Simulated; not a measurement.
# Lattice vibrations of SnO₂ along high-symmetry lines

A single layer of SnO₂ with a hexagonal cell, 2.0 Å from its lowest to its highest nuclei; a = 3.228 Å in the plane. The plot shows phonons computed with PBE by linear response on a 6 × 6 × 1 mesh of wavevectors (a plane-wave cutoff of 420 eV and 12 × 12 × 1 k-points). The density of states beside it is slightly smoothed.

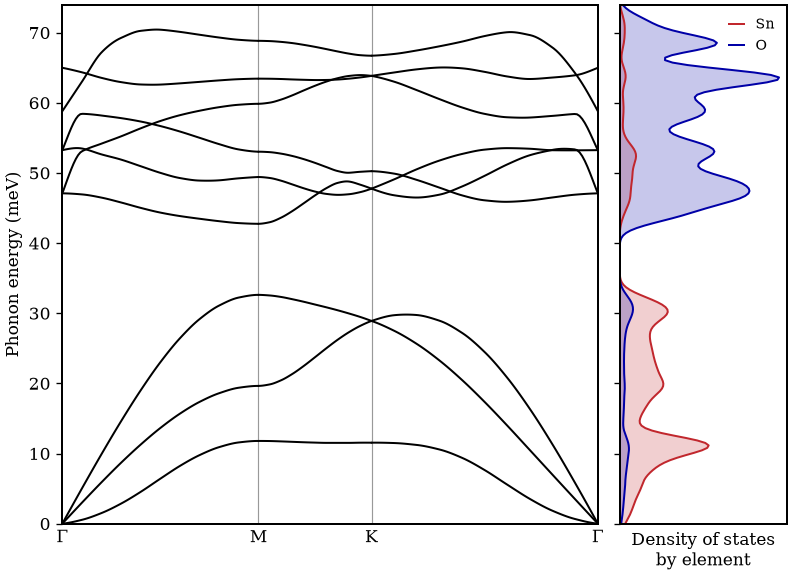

## Read from the plot

1. How many atoms does the primitive cell hold, judging by the number of branches?
2. What is the widest gap in the spectrum on these lines?
3. What is the highest frequency on the path, in meV and in THz?

## Answers

1. Three: there are 9 branches, three for each atom.
2. It runs from 32.6 to 42.7 meV, with three branches below it.
3. 70.4 meV, which is 17.03 THz.

Sn has most of the kinetic energy under the gap (about 85 %), O over it (about 95 %).

Measured cost: 8.2 min on 8 threads of Arm Neoverse N1, shared host (DFPT phonons, PBE, SnO2, 3 atoms, k-mesh 12×12×1, cutoff 420 eV, q-mesh 6×6×1).
